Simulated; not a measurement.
**Run report: WH₂Cl₂F₄, geometry relaxation**

The run: geometry relaxation of WH₂Cl₂F₄. Method and program: RKS PBE-D4/def2-SVP.

It belongs to a series of runs on one base structure; here: end point A relaxed. Figures and captions count atoms from 1; the log counts them from 0 in places.

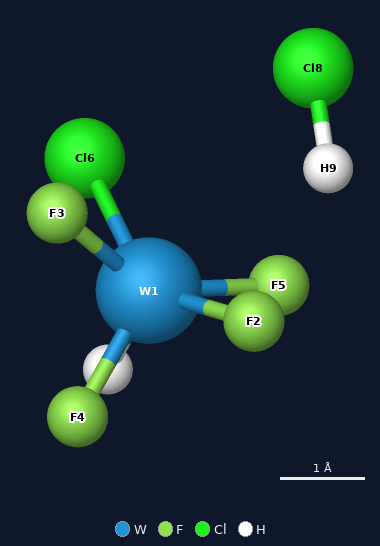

The structure as given in the input (ball-and-stick view, seen at a tilt; atoms are numbered from 1 in the order of the input). Sticks mark near contacts.

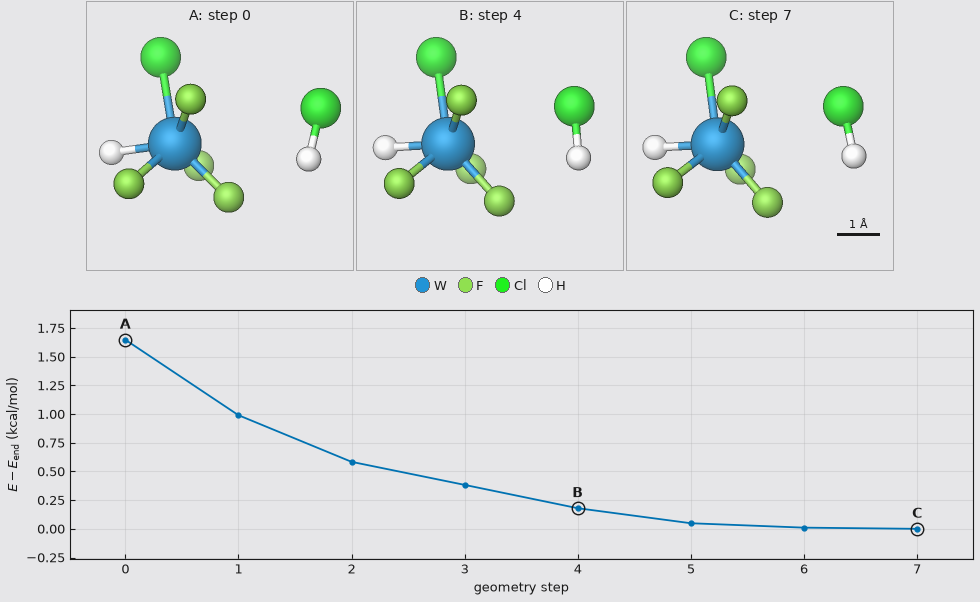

Frames of the relaxation (ball-and-stick view, seen at a tilt) above the curves, on which the letters mark them (the first geometry is step 0 here and step 1 in the log).

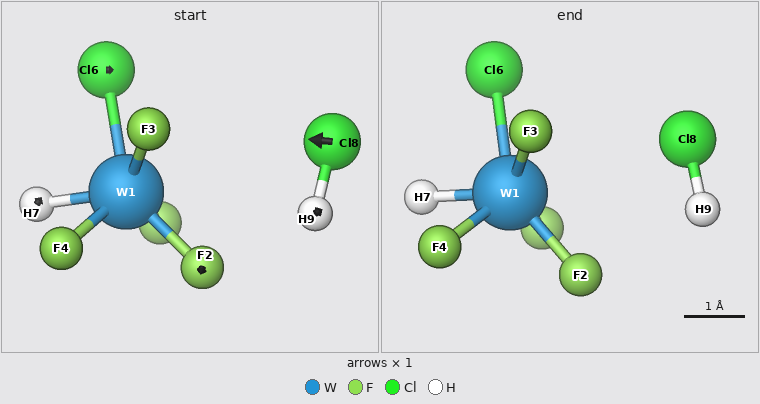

Before (left) and after (right) the relaxation, at one scale (ball-and-stick view, seen at a tilt). The black arrows give the displacements, at true length. Cl8 moves most after the best rigid fit: 0.42 Å. Largest moves by element: Cl 0.42 Å, H 0.15 Å, F 0.14 Å, W 0.07 Å. Among the contacts that change: Cl8–H9 1.339 → 1.302 Å, W1–F2 1.875 → 1.901 Å, W1–Cl6 2.304 → 2.315 Å, W1–H7 1.697 → 1.692 Å. Among the angles that change: Cl6–W1–H7 78.1° → 74.7°, F3–W1–F5 145.6° → 148.9°, F2–W1–Cl6 144.9° → 147.6°. Over 7 geometry steps the energy falls by 1.65 kcal/mol. Largest force component: 0.98 eV/Å at the start, 0.012 eV/Å at the end. (Atoms are counted from 1 in the order of the input.)

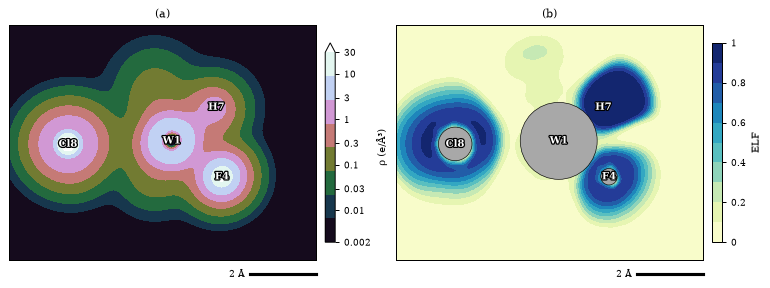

(a) electron density; (b) electron localisation function on the plane of atoms F4, W1 and H7. Grey discs, where drawn, cover atomic cores. The section cuts through W, F, H and Cl sites. W1···Cl8 (3.14 Å): ρ at the midpoint is about 0.13 e/Å³; the ELF is only about 0.10 between them. W–F (1.87 Å): ρ is about 1.1 e/Å³ halfway; the ELF peaks at about 0.80 in the valence shell of F, 0.5 Å from its nucleus, and drops to about 0.25 between the two atoms. W–H (1.69 Å): ρ is about 1.7 e/Å³ halfway, with its minimum of 1 e/Å³ about 1.1 Å from W; the ELF climbs to about 1 towards the hydrogen, as it does in any bond to H.

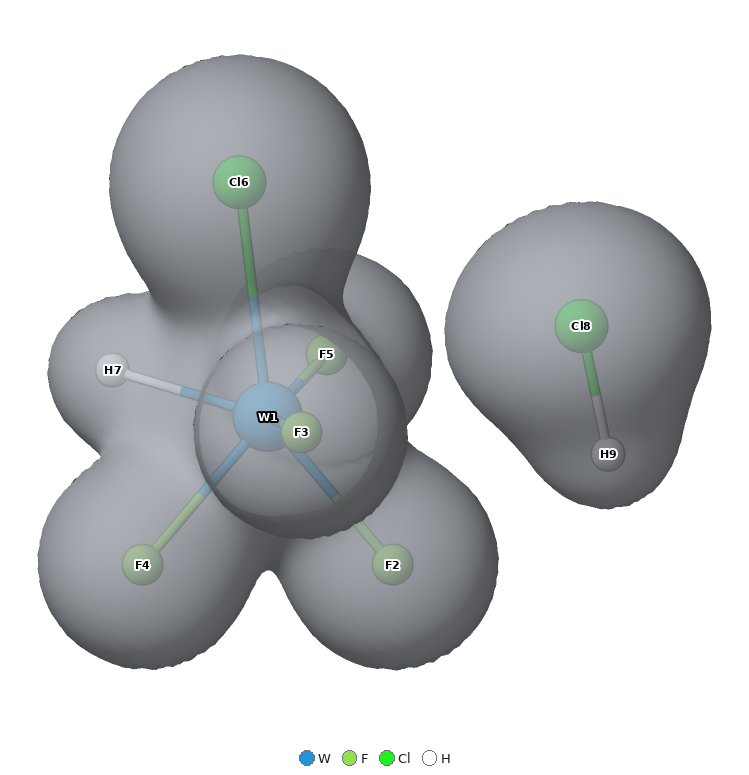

Isosurface of the total electron density at 0.2 e/Å³ (grey), seen at a tilt. At this value the surface falls into two separate pieces. It is pinched off along the W···Cl (3.14 Å) contacts. On the grid the lowest density along these lines, outside the cores, is 0.12 e/Å³ (W···Cl, 3.14 Å), 1 e/Å³ (W–F, 1.87 Å), 0.68 e/Å³ (W–Cl, 2.32 Å) and 1.6 e/Å³ (Cl–H, 1.30 Å).

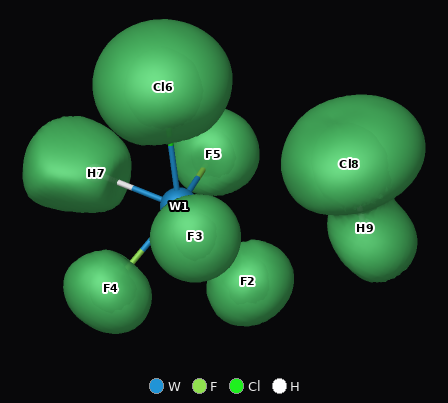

Isosurface of the ELF at 0.75 (green), seen at a tilt. Core shells and regions of very low density are left out. Values along some short contacts: W1···Cl8 (3.14 Å): the ELF is only about 0.10 between them. W–F (1.87 Å): the ELF peaks at about 0.80 in the valence shell of F, 0.5 Å from its nucleus, and drops to about 0.25 between the two atoms.

The input that produced these results follows, with the program's output.

The input:
```yaml
crystal:
  periodic: [false, false, false]
  atoms:
    - { symbol: W, position_ang: [0.057705, 0.003685, -0.127077] }
    - { symbol: F, position_ang: [0.315085, 0.542419, 1.649929] }
    - { symbol: F, position_ang: [1.899153, -0.066154, -0.458582] }
    - { symbol: F, position_ang: [0.244289, 1.82987, -0.494401] }
    - { symbol: F, position_ang: [-1.397393, -0.851502, 0.674696] }
    - { symbol: Cl, position_ang: [0.048787, -1.792741, -1.569258] }
    - { symbol: H, position_ang: [-1.158809, 0.441962, -1.226321] }
    - { symbol: Cl, position_ang: [1.428243, -2.323389, 2.232355] }
    - { symbol: H, position_ang: [1.196139, -1.08485, 2.68646] }
basis:
  gaussian: { orbitals: def2-SVP }
hamiltonian:
  xc: pbe
  dispersion: d4
relax:
  f_tol: 0.03
  max_steps: 50
output:
  orbitals: {}
```

Launch command:
```bash
dft run input.yaml --threads 4 --pin off --max-ram 5120MiB --backend cpu --events-out ev --progress --plain --runs-dir out
```

The program's output:
```
The last accepted step is kept in [file] (removed where the run ends without a failure and the disk answers)
Engine: dft, aarch64-unknown-linux-gnu
Functional definition: PBE
  parameter kappa = 0.804
  parameter beta = 0.06672455060314922
  exchange = pbe_x(kappa = kappa, mu = beta*pi^2/3)
  correlation = pbe_c(beta = beta)
1405 factors; their error is unknown
mean field evaluation 1: about -37732.3412 eV, gradient 7.1e1 eV
mean field evaluation 2: about -37576.2375 eV, gradient 2.9e2 eV
mean field evaluation 4: about -37740.0237 eV, gradient 2.9e1 eV
mean field evaluation 8: about -37741.4876 eV, gradient 3.5e-1 eV
mean field evaluation 16: about -37741.4007 eV, gradient 5.7e-3 eV
mean field -37741.40065851 eV, -1386.9708921600 hartree, gradient 5.1e-5 eV, S^2 0.000000; 0 other end points of the search recorded, 0 dependent functions left out
the calculation of the forces begins
reference -37741.40072839 eV, -1386.9708947281 hartree; 43, 43 occupied and 91, 91 virtual orbitals, 1405 factors
relax step   1: F+E_penalty+E_count = -37741.66233520 eV  Δ(F+E_penalty+E_count) = +0.000e0 eV  max|allowed force component| = 9.776e-1 eV/Å  Δτ_max = 0.0000 Å  (33 SCF iters, accepted)
these checks for a lower state are left out or cut short: starts, cluster_reference, orbital_swaps, neighbouring_geometries, increment
1405 factors; their error is unknown
mean field -37741.42137586 eV, -1386.9716535086 hartree, gradient 1.4e-5 eV, S^2 0.000000; 0 other end points of the search recorded, 0 dependent functions left out
the calculation of the forces begins
reference -37741.42144574 eV, -1386.9716560768 hartree; 43, 43 occupied and 91, 91 virtual orbitals, 1405 factors
relax step   2: F+E_penalty+E_count = -37741.69085442 eV  Δ(F+E_penalty+E_count) = -2.852e-2 eV  max|allowed force component| = 8.213e-1 eV/Å  Δτ_max = 0.1944 Å  (39 SCF iters, accepted)
these checks for a lower state are left out or cut short: starts, cluster_reference, orbital_swaps, neighbouring_geometries, increment
1405 factors; their error is unknown
mean field evaluation 32: about -37741.5159 eV, gradient 2.8e-1 eV
mean field -37741.43171798 eV, -1386.9720335746 hartree, gradient 1.7e-5 eV, S^2 0.000000; 0 other end points of the search recorded, 0 dependent functions left out
the calculation of the forces begins
reference -37741.43178790 eV, -1386.9720361442 hartree; 43, 43 occupied and 91, 91 virtual orbitals, 1405 factors
relax step   3: F+E_penalty+E_count = -37741.70848434 eV  Δ(F+E_penalty+E_count) = -1.763e-2 eV  max|allowed force component| = 7.883e-1 eV/Å  Δτ_max = 0.1621 Å  (33 SCF iters, accepted)
these checks for a lower state are left out or cut short: starts, cluster_reference, orbital_swaps, neighbouring_geometries, increment
1405 factors; their error is unknown
mean field -37741.43935342 eV, -1386.9723141718 hartree, gradient 1.2e-5 eV, S^2 0.000000; 0 other end points of the search recorded, 0 dependent functions left out
the calculation of the forces begins
reference -37741.43942337 eV, -1386.9723167424 hartree; 43, 43 occupied and 91, 91 virtual orbitals, 1405 factors
relax step   4: F+E_penalty+E_count = -37741.71719998 eV  Δ(F+E_penalty+E_count) = -8.716e-3 eV  max|allowed force component| = 6.628e-1 eV/Å  Δτ_max = 0.0458 Å  (33 SCF iters, accepted)
these checks for a lower state are left out or cut short: starts, cluster_reference, orbital_swaps, neighbouring_geometries, increment
1405 factors; their error is unknown
mean field -37741.44745542 eV, -1386.9726119147 hartree, gradient 2.3e-5 eV, S^2 0.000000; 0 other end points of the search recorded, 0 dependent functions left out
the calculation of the forces begins
reference -37741.44752536 eV, -1386.9726144852 hartree; 43, 43 occupied and 91, 91 virtual orbitals, 1405 factors
relax step   5: F+E_penalty+E_count = -37741.72601382 eV  Δ(F+E_penalty+E_count) = -8.814e-3 eV  max|allowed force component| = 4.340e-1 eV/Å  Δτ_max = 0.0558 Å  (31 SCF iters, accepted)
these checks for a lower state are left out or cut short: starts, cluster_reference, orbital_swaps, neighbouring_geometries, increment
1405 factors; their error is unknown
mean field -37741.45298839 eV, -1386.9728152476 hartree, gradient 1.2e-5 eV, S^2 0.000000; 0 other end points of the search recorded, 0 dependent functions left out
the calculation of the forces begins
reference -37741.45305838 eV, -1386.9728178199 hartree; 43, 43 occupied and 91, 91 virtual orbitals, 1405 factors
relax step   6: F+E_penalty+E_count = -37741.73169691 eV  Δ(F+E_penalty+E_count) = -5.683e-3 eV  max|allowed force component| = 2.131e-1 eV/Å  Δτ_max = 0.0632 Å  (33 SCF iters, accepted)
these checks for a lower state are left out or cut short: starts, cluster_reference, orbital_swaps, neighbouring_geometries, increment
1405 factors; their error is unknown
mean field evaluation 64: about -37741.4544 eV, gradient 1.7e-5 eV
mean field -37741.45437450 eV, -1386.9728661864 hartree, gradient 1.7e-5 eV, S^2 0.000000; 0 other end points of the search recorded, 0 dependent functions left out
the calculation of the forces begins
reference -37741.45444456 eV, -1386.9728687610 hartree; 43, 43 occupied and 91, 91 virtual orbitals, 1405 factors
relax step   7: F+E_penalty+E_count = -37741.73336056 eV  Δ(F+E_penalty+E_count) = -1.664e-3 eV  max|allowed force component| = 4.460e-2 eV/Å  Δτ_max = 0.0477 Å  (33 SCF iters, accepted)
these checks for a lower state are left out or cut short: starts, cluster_reference, orbital_swaps, neighbouring_geometries, increment
1405 factors; their error is unknown
mean field -37741.45572855 eV, -1386.9729159468 hartree, gradient 1.3e-5 eV, S^2 0.000000; 0 other end points of the search recorded, 0 dependent functions left out
the calculation of the forces begins
reference -37741.45579858 eV, -1386.9729185203 hartree; 43, 43 occupied and 91, 91 virtual orbitals, 1405 factors
relax step   8: F+E_penalty+E_count = -37741.73380946 eV  Δ(F+E_penalty+E_count) = -4.489e-4 eV  max|allowed force component| = 1.239e-2 eV/Å  Δτ_max = 0.0335 Å  (33 SCF iters, accepted)
1405 factors; their error is unknown
mean field evaluation 96: about -37741.4557 eV, gradient 4.8e-5 eV
mean field -37741.45572855 eV, -1386.9729159468 hartree, gradient 1.3e-5 eV, S^2 0.000000; 1 other end points of the search recorded, 0 dependent functions left out
the calculation of the forces begins
reference -37741.45579858 eV, -1386.9729185203 hartree; 43, 43 occupied and 91, 91 virtual orbitals, 1405 factors
Total energy: -37741.73387949 eV, -1386.9831378053 hartree
Atom 0 at     0.087479    -0.005298    -0.065265 Å, force    -0.003784    -0.007476    -0.004922 eV/Å
Atom 1 at     0.306445     0.676476     1.695521 Å, force    -0.000888    -0.001527     0.003235 eV/Å
Atom 2 at     1.930350    -0.030849    -0.408162 Å, force     0.003657    -0.001154    -0.003618 eV/Å
Atom 3 at     0.219135     1.803785    -0.530151 Å, force    -0.000970     0.006647    -0.006710 eV/Å
Atom 4 at    -1.399895    -0.791258     0.751580 Å, force    -0.000116    -0.003199     0.000097 eV/Å
Atom 5 at     0.099304    -1.851164    -1.462525 Å, force     0.003606     0.006549     0.012389 eV/Å
Atom 6 at    -1.102863     0.305801    -1.227180 Å, force     0.003612     0.002019     0.007984 eV/Å
Atom 7 at     1.269418    -2.183761     1.867160 Å, force    -0.000258    -0.003142     0.002045 eV/Å
Atom 8 at     1.223826    -1.224431     2.746823 Å, force    -0.004859     0.001283    -0.010500 eV/Å
Dipole moment:     0.031698    -0.134716     0.257082 e Å
```

Trajectory as extended XYZ (Å, eV, eV/Å), 8 frames, from step=1 to step=8:
```
9
Properties=species:S:1:pos:R:3:forces:R:3 step=1 energy=-37741.66234
W     0.0577    0.0037   -0.1271   -0.1873  -0.2833  -0.5675
F     0.3151    0.5424    1.6499    0.1033   0.2301   0.6433
F     1.8992   -0.0662   -0.4586    0.0368   0.0404   0.0008
F     0.2443    1.8299   -0.4944    0.0668   0.0326   0.0271
F    -1.3974   -0.8515    0.6747    0.0298   0.0364  -0.0155
Cl    0.0488   -1.7927   -1.5693   -0.0410   0.0472  -0.0001
H    -1.1588    0.4420   -1.2263    0.0143  -0.1321  -0.0374
Cl    1.4282   -2.3234    2.2324   -0.2037   0.9776   0.2598
H     1.1961   -1.0849    2.6865    0.1811  -0.9489  -0.3105
9
Properties=species:S:1:pos:R:3:forces:R:3 step=2 energy=-37741.69085
W     0.0666   -0.0073   -0.1074    0.1149  -0.1419  -0.0101
F     0.3224    0.5580    1.6829   -0.0256   0.1888   0.1823
F     1.9098   -0.0704   -0.4358   -0.0067  -0.0282  -0.0397
F     0.2649    1.8176   -0.4794   -0.1260  -0.0666  -0.0491
F    -1.3903   -0.8492    0.7013   -0.0358   0.0388   0.0018
Cl    0.0363   -1.7919   -1.5595    0.0547  -0.0656  -0.0430
H    -1.1410    0.3646   -1.2397    0.0320   0.1248   0.0275
Cl    1.3694   -2.2344    2.0698   -0.1283   0.7710   0.4149
H     1.1951   -1.0877    2.7356    0.1208  -0.8213  -0.4846
9
Properties=species:S:1:pos:R:3:forces:R:3 step=3 energy=-37741.70848
W     0.0851   -0.0236   -0.0670   -0.0204   0.0988  -0.0406
F     0.3099    0.6234    1.7103   -0.0060   0.0438   0.0226
F     1.9288   -0.0803   -0.3933    0.0184   0.0317  -0.0408
F     0.2553    1.7912   -0.5021    0.0010  -0.0216   0.0262
F    -1.3779   -0.8476    0.7479   -0.0751   0.0236   0.0273
Cl    0.0636   -1.8150   -1.5143    0.0395  -0.1041  -0.0678
H    -1.1154    0.3411   -1.2112    0.0509  -0.0369   0.0772
Cl    1.3226   -2.1918    1.9206   -0.1322   0.7531   0.5244
H     1.1610   -1.0981    2.6769    0.1238  -0.7883  -0.5286
9
Properties=species:S:1:pos:R:3:forces:R:3 step=4 energy=-37741.71720
W     0.0897   -0.0233   -0.0624    0.0114   0.0620   0.0500
F     0.3101    0.6369    1.7121    0.0144   0.0109  -0.0057
F     1.9329   -0.0666   -0.3968    0.0279   0.0190  -0.0154
F     0.2494    1.7908   -0.5031   -0.0187  -0.0276   0.0046
F    -1.3753   -0.8425    0.7569   -0.0568   0.0225  -0.0034
Cl    0.0830   -1.8235   -1.5056    0.0105  -0.0566  -0.0339
H    -1.1129    0.3263   -1.1996    0.0021  -0.0080  -0.0004
Cl    1.2798   -2.1957    1.9048   -0.0543   0.6407   0.4350
H     1.1766   -1.1031    2.6615    0.0634  -0.6628  -0.4309
9
Properties=species:S:1:pos:R:3:forces:R:3 step=5 energy=-37741.72601
W     0.0972   -0.0188   -0.0609   -0.0084   0.0427  -0.0324
F     0.3353    0.6349    1.7126    0.0024   0.0324   0.0321
F     1.9330   -0.0335   -0.4296    0.0523  -0.0039   0.0163
F     0.2193    1.8003   -0.4894   -0.0018   0.0097  -0.0082
F    -1.3867   -0.8054    0.7567   -0.0531  -0.0135   0.0339
Cl    0.0963   -1.8531   -1.4602   -0.0023  -0.0496  -0.0614
H    -1.0937    0.3106   -1.2165   -0.0047  -0.0069   0.0074
Cl    1.2749   -2.1976    1.8863   -0.0410   0.4230   0.3024
H     1.1577   -1.1380    2.6689    0.0567  -0.4340  -0.2900
9
Properties=species:S:1:pos:R:3:forces:R:3 step=6 energy=-37741.73170
W     0.0949   -0.0162   -0.0626   -0.0340   0.0698  -0.0297
F     0.3277    0.6497    1.7051   -0.0066   0.0245   0.0200
F     1.9332   -0.0335   -0.4230    0.0342  -0.0023   0.0051
F     0.2170    1.8002   -0.5037    0.0051  -0.0011  -0.0093
F    -1.3906   -0.8018    0.7549   -0.0352  -0.0106   0.0214
Cl    0.0966   -1.8501   -1.4673    0.0067  -0.0460  -0.0315
H    -1.0975    0.3064   -1.2211    0.0159  -0.0076   0.0274
Cl    1.2645   -2.1814    1.8737   -0.0026   0.1865   0.1699
H     1.1874   -1.1741    2.7115    0.0165  -0.2131  -0.1733
9
Properties=species:S:1:pos:R:3:forces:R:3 step=7 energy=-37741.73336
W     0.0928   -0.0106   -0.0592    0.0259   0.0446   0.0034
F     0.3150    0.6824    1.6985    0.0016  -0.0290   0.0010
F     1.9353   -0.0316   -0.4096   -0.0117   0.0053   0.0049
F     0.2190    1.7992   -0.5279   -0.0080  -0.0349  -0.0116
F    -1.3950   -0.7909    0.7642    0.0211  -0.0152  -0.0119
Cl    0.1067   -1.8525   -1.4651   -0.0168   0.0197   0.0356
H    -1.1030    0.2955   -1.2124   -0.0122   0.0141  -0.0278
Cl    1.2662   -2.1748    1.8498   -0.0007  -0.0196  -0.0045
H     1.1961   -1.2174    2.7294    0.0007   0.0149   0.0110
9
Properties=species:S:1:pos:R:3:forces:R:3 step=8 energy=-37741.73381
W     0.0875   -0.0053   -0.0653   -0.0038  -0.0075  -0.0049
F     0.3064    0.6765    1.6955   -0.0009  -0.0015   0.0032
F     1.9304   -0.0308   -0.4082    0.0037  -0.0012  -0.0036
F     0.2191    1.8038   -0.5302   -0.0010   0.0066  -0.0067
F    -1.3999   -0.7913    0.7516   -0.0001  -0.0032   0.0001
Cl    0.0993   -1.8512   -1.4625    0.0036   0.0065   0.0124
H    -1.1029    0.3058   -1.2272    0.0036   0.0020   0.0080
Cl    1.2694   -2.1838    1.8672   -0.0003  -0.0031   0.0020
H     1.2238   -1.2244    2.7468   -0.0049   0.0013  -0.0105
```

Summary:

| quantity | value |
| --- | --- |
| outcome | converged |
| total energy | −37741.7339 eV |
| mean-field energy | −37741.4558 eV |
| largest force (length of the vector) at the end | 0.014 eV/Å |
| hardware | 4 threads of Arm Neoverse V1, 24 GiB of memory available, shared host |
| wall time | 18 s (CPU time 67 s) |
| peak memory | 0.21 GiB |
